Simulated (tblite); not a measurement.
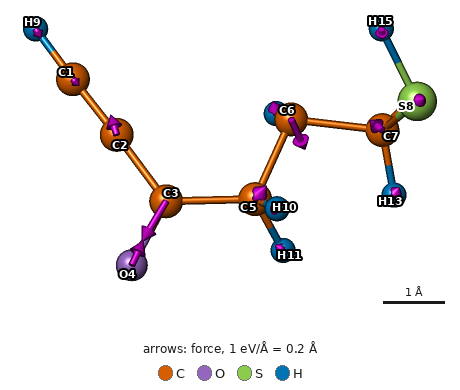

Starting geometry of C6H7OS (multiplicity 2) with the computed forces as purple arrows. The picture is a ball-and-stick view, seen face on.

These are results of GFN2-xTB geometry optimisation, gas phase in tblite 0.8.0, not measurements. 

What follows when this structure is relaxed?

It isn't relaxed: the largest force vector, on a C atom, is 4.14 eV/Å. The final displacements have little in common with the starting forces (cosine between the two patterns 0.16). Over 216 geometry steps the energy falls by 152.4 kJ/mol. The O atom moves most after the best rigid fit: 2.18 Å. By element the largest moves are O 2.18 Å, H 1.84 Å, S 1.07 Å, C 0.89 Å. Some distances before and after: C–S 1.802 → 1.884 Å, C–C 1.527 → 1.451 Å, C–C 1.476 → 1.542 Å, H–S 1.395 → 1.332 Å. Bond angles that change, for instance: C–C–C 114.6° → 91.4°, C–C–C 106.0° → 120.7°, C–C–H 105.3° → 119.3°. Among other motions, groups turn about C–C by about 85°. Cost: 1.5 s on 1 thread of Arm Neoverse V1, on a shared host.
